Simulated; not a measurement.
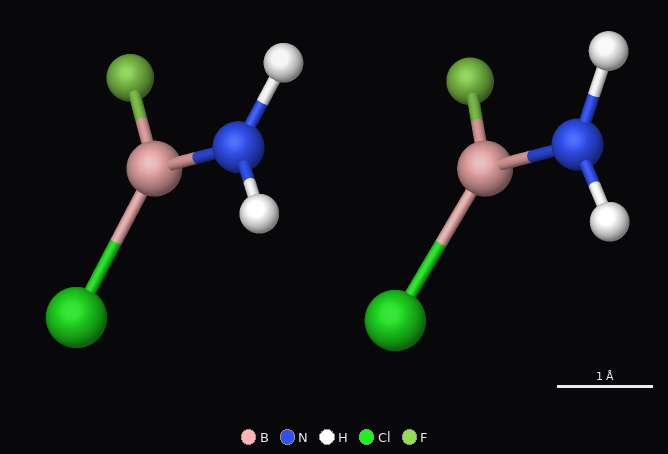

Two geometries of BNH₂ClF, drawn at one scale. One is the start of a relaxation, the other its converged end. A ball-and-stick model, seen from a free direction.

Computed with an electronic-structure code, RKS B3LYP-D4/def2-SVP. Set-up: no spin polarisation; force threshold 0.02 eV/Å; at most 40 steps.

### Which one is relaxed?

The left one is the relaxed one. The run prepares the start of a later molecular dynamics calculation, from a guessed geometry. The atom that moves furthest after the best rigid fit is an H atom (0.22 Å). By element the largest moves are H 0.22 Å, Cl 0.16 Å, F 0.14 Å, N 0.08 Å, B 0.08 Å. Among the contacts that change: B–N 1.550 → 1.393 Å, B–Cl 1.860 → 1.779 Å, H–N 1.060 → 1.011 Å, B–F 1.320 → 1.332 Å. Bond angles that change, for instance: H–N–H 120.0° → 115.2°, B–N–H 120.0° → 123.0°. Over 6 geometry steps the energy falls by 15.2 kcal/mol. Largest force component: 3.6 eV/Å at the start, 0.0075 eV/Å at the end. Cost: 22 s on 1 thread of Arm Neoverse V1, on a shared host, peak memory 0.16 GiB.
